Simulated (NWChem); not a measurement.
# One shape, several levels: [C3H7]+ (SMILES C[CH+]C)

Aim: a comparison of 4 runs (HF/STO-3G, HF/3-21G, B3LYP/6-31G*) of [C3H7]+. 

Program for the calculation: NWChem 7.3.0.

## (1) The system as given

The species is [C3H7]+ (10 atoms), typed as a singlet with charge +1. As SMILES, `C[CH+]C`. The shape is that of a PBE0-D4/def2-TZVP optimisation.

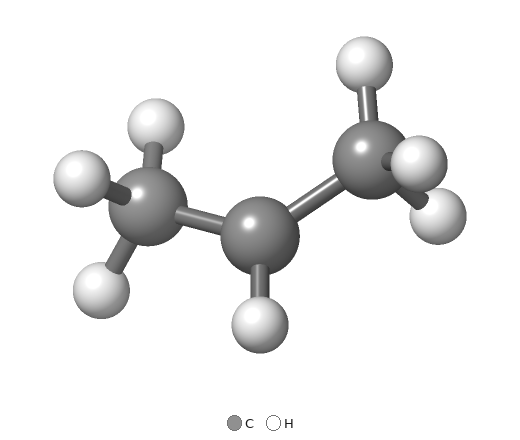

Viewed from a chosen angle; carbon grey, hydrogen white.

## (2) Energy and forces at HF/STO-3G (run 1)

input.nw

```
START input
memory total 2200 mb
charge 1

GEOMETRY noautosym nocenter noautoz
  C    -0.816200    0.873400   -0.464500
  C     0.173500   -0.154700   -0.422500
  C     0.696200   -0.765000    0.757600
  H    -1.706300    0.291700   -0.812700
  H    -0.666300    1.585500   -1.282300
  H    -1.064400    1.329300    0.491900
  H     0.566100   -0.506600   -1.379700
  H     0.930700   -1.826500    0.627300
  H     0.174400   -0.528000    1.682600
  H     1.712300   -0.299100    0.802300
END

BASIS spherical bse
  * library STO-3G
END

SCF
  thresh 1e-08
  maxiter 80
  print low
END

TASK scf gradient
```

Command:

```bash
$ nwchem input.nw > input.out
```

Output:

```text
Northwest Computational Chemistry Package (NWChem) 7.3.0
             --------------------------------------------------------

           Job information
           ---------------

    nwchem branch   = 7.3.0
    use scalapack   = T
    input           = input.nw
    prefix          = input.
    data base       = ./input.db
    status          = startup
    nproc           =        1

           Memory information
           ------------------

    heap     =     72089596 doubles =      550.0 Mbytes
    stack    =     72089601 doubles =      550.0 Mbytes
    global   =    144179200 doubles =     1100.0 Mbytes (distinct from heap & stack)
    total    =    288358397 doubles =     2200.0 Mbytes
    verify   = yes
    hardfail = no

           Directory information
           ---------------------

  0 permanent = .
  0 scratch   = .

                                NWChem Input Module
                                -------------------

 Scaling coordinates for geometry "geometry" by  1.889725989
 (inverse scale =  0.529177249)

[... 21 lines left out ...]
            Nuclear Dipole moment (a.u.)
[... 73 lines left out ...]
  ao basis        = "ao basis"
  functions       =    22
  atoms           =    10
  closed shells   =    12
  open shells     =     0
  charge          =   1.00
  wavefunction    = RHF
  input vectors   = atomic
  output vectors  = ./input.movecs
  use symmetry    = F
  symmetry adapt  = F

 Forming initial guess at       0.0s

 Starting SCF solution at       0.0s

       Final RHF  results
       ------------------

         Total SCF energy =   -116.018214976579
      One-electron energy =   -301.269636315953
      Two-electron energy =    108.102243207822
 Nuclear repulsion energy =     77.149178131553

        Time for solution =      0.5s

                              NWChem Gradients Module
                              -----------------------

                         RHF ENERGY GRADIENTS

    atom               coordinates                        gradient
                 x          y          z           x          y          z
   1 C      -1.542394   1.650487  -0.877778    0.052096  -0.029592   0.013339
   2 C       0.327867  -0.292341  -0.798409   -0.010502   0.009283   0.025543
   3 C       1.315627  -1.445640   1.431656   -0.040175   0.019295  -0.042283
[... 6 lines of this table left out ...]
  10 H       3.235778  -0.565217   1.516127    0.007184   0.000353  -0.002031

 Task  times  cpu:        0.6s     wall:        0.6s
 Total times  cpu:        0.6s     wall:        0.6s
```

Run time: 1.2 s. Hardware: 1 thread of Intel Xeon 6975P-C (Granite Rapids), shared host; peak memory 0.096 GiB.

## (3) Energy and forces at HF/3-21G (run 2)

nw.xyz

```xyz
10

C     -0.816200     0.873400    -0.464500
C      0.173500    -0.154700    -0.422500
C      0.696200    -0.765000     0.757600
H     -1.706300     0.291700    -0.812700
H     -0.666300     1.585500    -1.282300
H     -1.064400     1.329300     0.491900
H      0.566100    -0.506600    -1.379700
H      0.930700    -1.826500     0.627300
H      0.174400    -0.528000     1.682600
H      1.712300    -0.299100     0.802300
```

nw.nw

```
start nw
memory 2200 mb
charge 1

geometry noautosym nocenter noautoz
 load nw.xyz
end

basis "ao basis" spherical bse
 C library 3-21G
 H library 3-21G
end

scf
 thresh 1e-08
 maxiter 80
end

task scf gradient
```

Command:

```bash
$ nwchem nw.nw > nw.out
```

Output (excerpt; [...] marks lines left out):

```text
[...]
      One-electron energy =   -302.083601443921
[... 1 line left out ...]
 Nuclear repulsion energy =     77.149178131553
[... 30 lines left out ...]
                       ROHF Final Molecular Orbital Analysis
[... 193 lines left out ...]
     1   1 0 0      0.186320      0.000000      0.505502
[...]
  wavefunction    =   RHF
                         RHF ENERGY GRADIENTS
    atom               coordinates                        gradient
                 x          y          z           x          y          z
   1 C      -1.542394   1.650487  -0.877778    0.018268  -0.007094   0.005379
   2 C       0.327867  -0.292341  -0.798409   -0.008285   0.007322   0.020140
   3 C       1.315627  -1.445640   1.431656   -0.015271   0.004642  -0.012588
[... 6 lines of this table left out ...]
  10 H       3.235778  -0.565217   1.516127    0.004174   0.002167  -0.004317
[...]
```

It took 1.4 s on 1 thread of Intel Xeon 6975P-C (Granite Rapids), shared host; peak memory 0.099 GiB.

## (4) Energy and gradient at B3LYP/6-31G(d) (Cartesian functions) (run 3)

test.nw

```
start test
memory stack 880 mb heap 220 mb global 1100 mb
charge 1

geometry units angstrom noautosym nocenter noautoz
  C     -0.816200     0.873400    -0.464500
  C      0.173500    -0.154700    -0.422500
  C      0.696200    -0.765000     0.757600
  H     -1.706300     0.291700    -0.812700
  H     -0.666300     1.585500    -1.282300
  H     -1.064400     1.329300     0.491900
  H      0.566100    -0.506600    -1.379700
  H      0.930700    -1.826500     0.627300
  H      0.174400    -0.528000     1.682600
  H      1.712300    -0.299100     0.802300
end

basis
  * library 6-31G*
end

dft
  xc b3lyp
  grid xfine
  convergence energy 1e-08
  iterations 100
  mulliken
  print low
end

task dft gradient
```

Command:

```bash
$ nwchem test.nw > test.out
```

Output:

```text
Northwest Computational Chemistry Package (NWChem) 7.3.0
             --------------------------------------------------------

           Job information
           ---------------

    nwchem branch   = 7.3.0
    use scalapack   = T
    input           = test.nw
    prefix          = test.
    data base       = ./test.db
    status          = startup
    nproc           =        1

           Memory information
           ------------------

    heap     =     28835840 doubles =      220.0 Mbytes
    stack    =    115343357 doubles =      880.0 Mbytes
    global   =    144179200 doubles =     1100.0 Mbytes (distinct from heap & stack)
    total    =    288358397 doubles =     2200.0 Mbytes
    verify   = yes
    hardfail = no

           Directory information
           ---------------------

  0 permanent = .
  0 scratch   = .

                                NWChem Input Module
                                -------------------

 Scaling coordinates for geometry "geometry" by  1.889725989
 (inverse scale =  0.529177249)

[... 21 lines left out ...]
            Nuclear Dipole moment (a.u.)
[... 93 lines left out ...]
   convergence    iter        energy       DeltaE   RMS-Dens  Diis-err    time
[... 7 lines left out ...]
         Total DFT energy =     -118.211348324564
      One electron energy =     -303.577977040093
           Coulomb energy =      126.774334006586
    Exchange-Corr. energy =      -18.556883422610
 Nuclear repulsion energy =       77.149178131553
[... 17 lines left out ...]
     -------------------------------------------
      Total Density - Lowdin Population Analysis
     -------------------------------------------

    Atom       Charge   Shell Charges
 -----------   ------   -------------------------------------------------------
    1 C    6     6.41   1.98  0.36  1.96  0.33  1.31  0.47
    2 C    6     5.81   1.98  0.40  1.67  0.31  0.95  0.51
    3 C    6     6.42   1.98  0.36  1.96  0.33  1.31  0.48
[... 6 lines of this table left out ...]
   10 H    1     0.73   0.43  0.30

                         DFT ENERGY GRADIENTS

    atom               coordinates                        gradient
                 x          y          z           x          y          z
   1 C      -1.542394   1.650487  -0.877778    0.005934  -0.003189   0.001994
   2 C       0.327867  -0.292341  -0.798409   -0.002552   0.002241   0.006199
   3 C       1.315627  -1.445640   1.431656   -0.004900   0.002392  -0.004455
[... 6 lines of this table left out ...]
  10 H       3.235778  -0.565217   1.516127   -0.001501  -0.000352  -0.001377

 Task  times  cpu:       18.5s     wall:       18.5s
 Total times  cpu:       18.6s     wall:       18.6s
```

Run time: 19 s. Hardware: 1 thread of Intel Xeon 6975P-C (Granite Rapids), shared host; peak memory 0.15 GiB.

## (5) Energy and gradient at B3LYP/6-31G(d) (spherical functions) (run 4)

work.nw

```
start work
title "C3H7 B3LYP"
memory 2200 mb
charge 1

geometry units angstrom noautosym nocenter noautoz
  C    -0.816200    0.873400   -0.464500
  C     0.173500   -0.154700   -0.422500
  C     0.696200   -0.765000    0.757600
  H    -1.706300    0.291700   -0.812700
  H    -0.666300    1.585500   -1.282300
  H    -1.064400    1.329300    0.491900
  H     0.566100   -0.506600   -1.379700
  H     0.930700   -1.826500    0.627300
  H     0.174400   -0.528000    1.682600
  H     1.712300   -0.299100    0.802300
end

basis spherical bse
  C library 6-31G*
  H library 6-31G*
end

dft
  xc b3lyp
  grid xfine
  convergence energy 1e-08
  maxiter 100
  mulliken
  noprint "final vectors analysis"
end

task dft gradient
```

Command:

```bash
$ nwchem work.nw > work.out
```

Output (excerpt; [...] marks lines left out):

```text
[...]
  wavefunction    = closed shell
                         DFT ENERGY GRADIENTS
    atom               coordinates                        gradient
                 x          y          z           x          y          z
   1 C      -1.542394   1.650487  -0.877778    0.006087  -0.003351   0.001985
   2 C       0.327867  -0.292341  -0.798409   -0.002660   0.002338   0.006463
   3 C       1.315627  -1.445640   1.431656   -0.004971   0.002480  -0.004648
[... 6 lines of this table left out ...]
  10 H       3.235778  -0.565217   1.516127   -0.001556  -0.000374  -0.001385
[...]
```

It took 18 s on 1 thread of Intel Xeon 6975P-C (Granite Rapids), shared host; peak memory 0.14 GiB.

## (6) The series

| run | level | Cartesian functions | SCF iteration cap | module | energy (Eh) | largest force (eV/Å) | wall time |
| --- | --- | --- | --- | --- | --- | --- | --- |
| 1 | HF/STO-3G | no | 80 | scf | -116.018215 | 3.159 | 1.2 s |
| 2 | HF/3-21G | no | 80 | scf | -116.723717 | 1.181 | 1.4 s |
| 3 | B3LYP/6-31G* (Cartesian functions) | yes | 100 | dft | -118.211348 | 0.363 | 19 s |
| 4 | B3LYP/6-31G* (spherical functions) | no | 100 | dft | -118.209073 | 0.379 | 18 s |

## (7) Results

```
                       quantity          value
            run 4: total energy  -118.20907 Eh
run 4: largest force on an atom     0.379 eV/Å
```

What this shows: All runs together took 40 s, the longest 19 s.
